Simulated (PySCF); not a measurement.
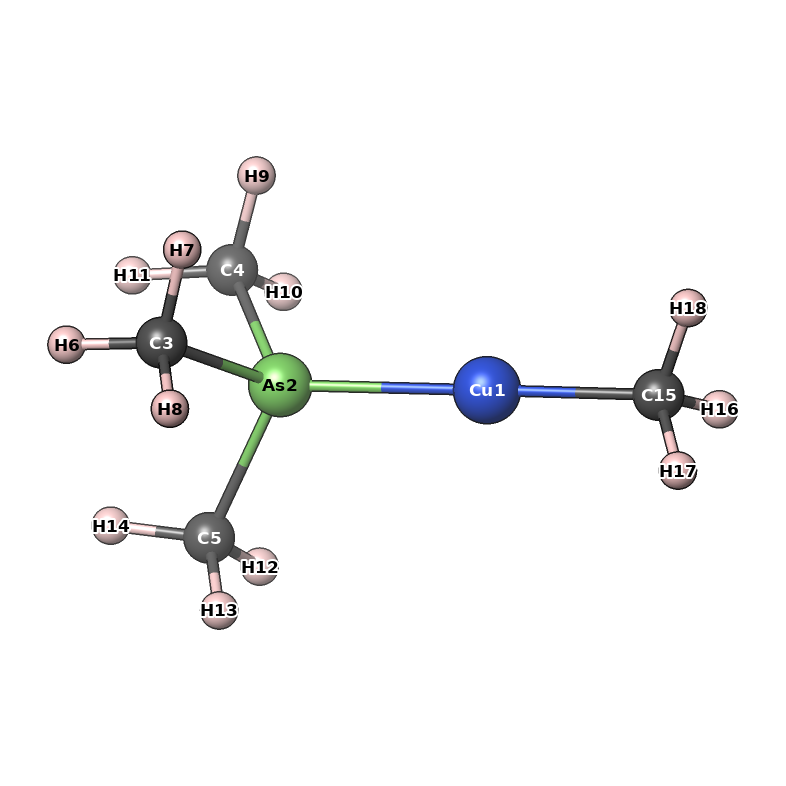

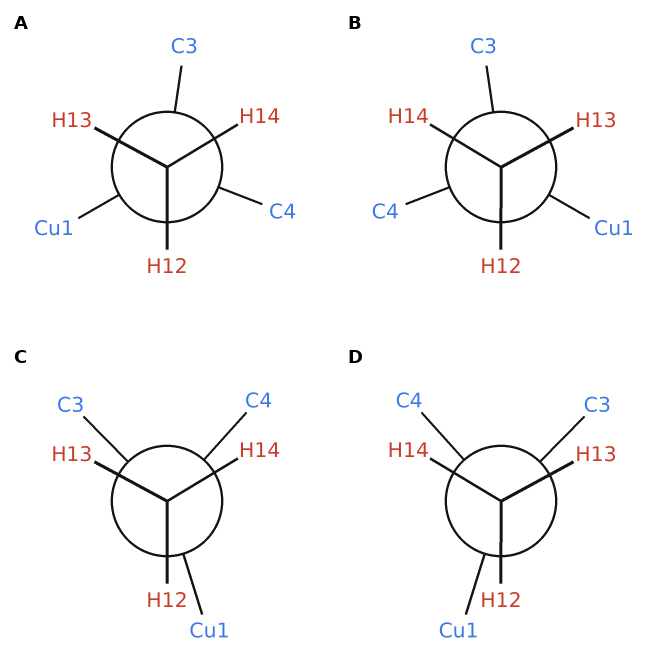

Atoms fade into the background with distance from the viewer. Bonds that would overlap in a projection are set slightly apart. The species is neutral and a spin singlet. The computed structure is the end point of a PBE0-D3(BJ)/def2-SVP optimisation. No frequency run is at hand to confirm it as a minimum.

### Which Newman projection shows the view along C5–As2, with C5 in front?

B. The torsion angle H12–C5–As2–Cu1 is −60°, synclinal (gauche).

Run time: the PBE0-D3(BJ)/def2-SVP geometry optimisation behind this (18 atoms in its input) took 2.9 min on one thread of Arm Neoverse V1, with a peak memory of 0.8 GiB. The host was shared, so the time is rough.
